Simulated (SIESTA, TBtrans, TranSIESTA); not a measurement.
## 5 layers of Au in Ag(111), on the host's in-plane sites: electron transport

How does 5 layers of Au in Ag(111), on the host's in-plane sites carry current as the voltage rises? The current runs along the third cell vector; the first and last atoms are layers of the leads.

Main program and level: SIESTA 5.4.2, TranSIESTA 5.4.2 and TBtrans 5.4.2; LDA, numerical atomic orbitals (SZP), PseudoDojo norm-conserving files converted to PSML; Green functions with half-infinite leads, in the first sound run; inputs show where later runs differ.

## 1. The structure

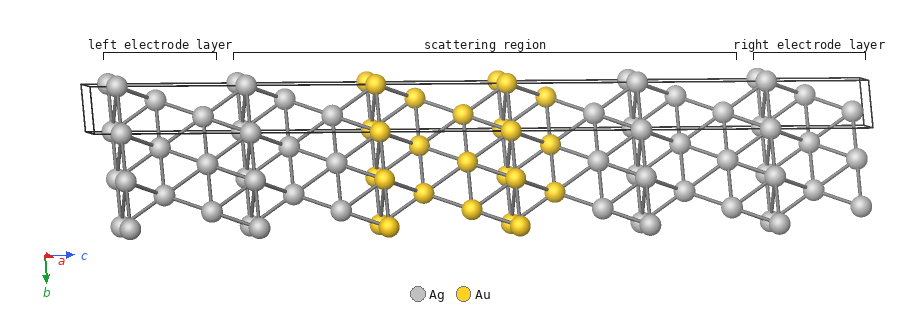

Start, viewed from the side, with the c axis across the page; silver light grey, gold yellow. 1×3×1 cells are drawn. Some periodic images of atoms are drawn too.

The cell holds 18 atoms: 13 Ag and 5 Au. Its edges and angles: a = 2.934 Å, b = 2.934 Å, c = 43.302 Å, α = 90.0°, β = 90.0°, γ = 60.0°. Regions: left electrode layer, 3 atoms (3 Ag); scattering region, 12 atoms (7 Ag and 5 Au); right electrode layer, 3 atoms (3 Ag). The structure's axis is c.

Coordinates:

```xyz
18
Lattice="2.9345 0.0000 0.0000 1.4672 2.5413 0.0000 0.0000 0.0000 43.3021" Properties=species:S:1:pos:R:3 pbc="T T T"
Ag    0.0000    0.0000    1.1980
Ag    1.4672    0.8471    3.5940
Ag    2.9345    1.6942    5.9900
Ag    0.0000    0.0000    8.3860
Ag    1.4672    0.8471   10.7820
Ag    2.9345    1.6942   13.1780
Au    0.0000    0.0000   15.5914
Au    1.4672    0.8471   18.0222
Au    2.9345    1.6942   20.4531
Au    0.0000    0.0000   22.8839
Au    1.4672    0.8471   25.3147
Ag    2.9345    1.6942   27.7281
Ag    0.0000    0.0000   30.1241
Ag    1.4672    0.8471   32.5201
Ag    2.9345    1.6942   34.9161
Ag    0.0000    0.0000   37.3121
Ag    1.4672    0.8471   39.7081
Ag    2.9345    1.6942   42.1041
```

## 2. Bulk run of the lead

The half-infinite leads enter through self-energies, which come from the Hamiltonian of one bulk principal layer. This run also gives the lead's Fermi level, to which the junction is matched.

File ELEC.fdf:

```
SystemLabel ELEC
NumberOfAtoms 3
NumberOfSpecies 2
%block ChemicalSpeciesLabel
  1 47 Ag
  2 79 Au
%endblock ChemicalSpeciesLabel
LatticeConstant 1.0 Ang
%block LatticeVectors
  2.934493 0.000000 0.000000
  1.467247 2.541346 0.000000
  0.000000 0.000000 7.188011
%endblock LatticeVectors
AtomicCoordinatesFormat Ang
%block AtomicCoordinatesAndAtomicSpecies
  0.000000 0.000000 1.198002 1
  1.467247 0.847115 3.594005 1
  2.934493 1.694230 5.990009 1
%endblock AtomicCoordinatesAndAtomicSpecies
XC.Functional LDA
XC.Authors PW92
PAO.BasisSize SZP
PAO.EnergyShift 0.01 Ry
PAO.SplitNorm 0.15
Mesh.Cutoff 300 Ry
ElectronicTemperature 300 K
Spin non-polarized
MaxSCFIterations 200
SCF.MustConverge true
SCF.DM.Tolerance 0.0001
SCF.H.Tolerance 0.001 eV
SCF.Mixer.Method Pulay
SCF.Mixer.Weight 0.05
SCF.Mixer.History 10
WriteMullikenPop 1
%block kgrid.MonkhorstPack
  10 0 0 0.0
  0 10 0 0.0
  0 0 14 0.0
%endblock kgrid.MonkhorstPack
Diag.ParallelOverK true
TS.HS.Save true
TS.DE.Save true
```

On the command line:

```console
OMP_NUM_THREADS=1 mpirun -n 4 siesta ELEC.fdf > main.lead.out
```

Output:

```text
[set-up: chosen lines alone; mixer, timer, moment and ruler lines and repeats of a warning are left out throughout]
                           *  WELCOME TO SIESTA  *
reinit: Reading from file ELEC.fdf
reinit: System Label: ELEC
Semicore shell(s) with  8 electrons included in the valence for Ag
Semicore shell(s) with  8 electrons included in the valence for Au
%block PAO.Basis                 # Define Basis set
# WARNING: This information might be incomplete!
Ag                    5                    # Species label, number of l-shells
 n=4   0   1                         # n, l, Nzeta
   2.481
   1.000
 n=5   0   1                         # n, l, Nzeta
   6.776
   1.000
 n=4   1   1                         # n, l, Nzeta
   2.799
   1.000
 n=5   1   1                         # n, l, Nzeta
   6.776
   1.000
 n=4   2   1                         # n, l, Nzeta
   4.378
   1.000
Au                    5                    # Species label, number of l-shells
 n=5   0   1                         # n, l, Nzeta
   2.437
   1.000
 n=6   0   1                         # n, l, Nzeta
   6.057
   1.000
 n=5   1   1                         # n, l, Nzeta
   2.867
   1.000
 n=6   1   1                         # n, l, Nzeta
   6.057
   1.000
 n=5   2   1                         # n, l, Nzeta
   4.668
   1.000
%endblock PAO.Basis
siesta: System type = bulk
initatomlists: Number of atoms, orbitals, and projectors:      3    39    54
redata: Spin configuration                          = none
redata: Mesh Cutoff                                 =   300.0000 Ry
redata: Max. number of SCF Iter                     =      200
Total number of electrons:    57.000000
siesta: k-grid: Number of k-points = 760
Attempting to read DM from file... Failed...
InitMesh: MESH = 30 x 30 x 80 = 72000
InitMesh: Mesh cutoff (required, used) =   300.000   342.345 Ry
[...]
iscf     Eharris(eV)        E_KS(eV)     FreeEng(eV)     dDmax    Ef(eV) dHmax(eV)
   scf:    1   -12626.194088   -12640.897355   -12640.901571  0.651702 -0.637300 10.661495
   scf:    2   -12643.582354   -12642.258585   -12642.262578  0.028828 -0.895168  9.585647
   scf:    3   -12650.855227   -12647.727804   -12647.729692  0.186576 -2.502922  0.523478
   scf:    4   -12647.668244   -12647.712982   -12647.715226  0.016788 -2.643055  0.632085
   scf:    5   -12647.736785   -12647.725301   -12647.727458  0.002838 -2.643332  0.476773
   scf:    6   -12647.739803   -12647.737474   -12647.739423  0.009698 -2.586771  0.144785
   scf:    7   -12647.739360   -12647.738507   -12647.740482  0.001338 -2.594222  0.062417
   scf:    8   -12647.738849   -12647.738695   -12647.740681  0.000585 -2.596144  0.028682
   scf:    9   -12647.738756   -12647.738733   -12647.740726  0.000384 -2.599088  0.003434
mix: Pulay -- inversion failed, > SVD [rank/size] 3 / 8
   scf:   10   -12647.738733   -12647.738733   -12647.740726  0.000013 -2.599258  0.002446
   scf:   11   -12647.738733   -12647.738733   -12647.740726  0.000015 -2.599345  0.001518
   scf:   12   -12647.738733   -12647.738733   -12647.740726  0.000009 -2.599391  0.000991
SCF Convergence by DM+H criterion
max |DM_out - DM_in|         :     0.0000086142
max |H_out - H_in|      (eV) :     0.0009908780
SCF cycle converged after 12 iterations
[...]
siesta: E_KS(eV) =           -12647.7387
[...]
Max    0.001607    constrained
[...]
siesta: Final energy (eV):
siesta:  Band Struct. =   -1837.568720
siesta:       Kinetic =    4294.307468
siesta:       Hartree =    2952.513746
siesta:         Edftu =       0.000000
siesta:       Eso     =       0.000000
siesta:    Ext. field =       0.000000
siesta:         Exch. =   -1730.162467
siesta:         Corr. =    -144.883698
siesta:     Bulk bias =       0.000000
siesta:   Exch.-corr. =   -1875.046165
siesta:  Ion-electron =  -10461.856990
siesta:       Ion-ion =   -7557.656792
siesta:       Ekinion =       0.000000
siesta: D3 dispersion =       0.000000
siesta:         Total =  -12647.738733
siesta:         Fermi =      -2.599391
[...]
WARNING: BASIS_ENTHALPY and BASIS_HARRIS_ENTHALPY files are deprecated. They will be removed in future releases.
[...]
Mulliken Atomic Populations:
Atom #   charge [q] valence [e]  Species
     1    -0.000004   19.000004  Ag
     2     0.000008   18.999992  Ag
     3    -0.000004   19.000004  Ag
--------------------
 Total    -0.000000
[...]
Job completed
Job completed
```

It took 6.9 s on 4 MPI ranks of Arm Neoverse V1, shared host; peak memory 0.66 GiB.

This step gave:

* free energy: -12647.7407 eV
* Fermi energy: -2.599 eV
* orbitals: 39
* largest coupling past the next principal layer: 0 eV

SIESTA lists orbital radii in bohr. The longest on the lead's atoms, 6.78 bohr, is 3.59 Å, so two such orbitals overlap up to 7.17 Å; the nearest atoms of layers two apart are 9.73 Å apart. The projectors of the pseudopotentials let the Hamiltonian reach a little farther than the overlap.

The open system couples each principal layer to its neighbours alone. The stored Hamiltonian has no element past the next layer.

[end of part 1 of 4]

[Logs are printed without paths, hosts, clocks, repeated set-up lines and the standing remarks that a program may print on its own settings, such as how far it seeks lower states.]

[Hosts, paths, dates, database ids (printed as entryN), source tags and the programs' standing remarks are cut or masked in the printed files.]

[The hand estimate by Mott's formula is printed only where it lies within 25 % of the full integral.]
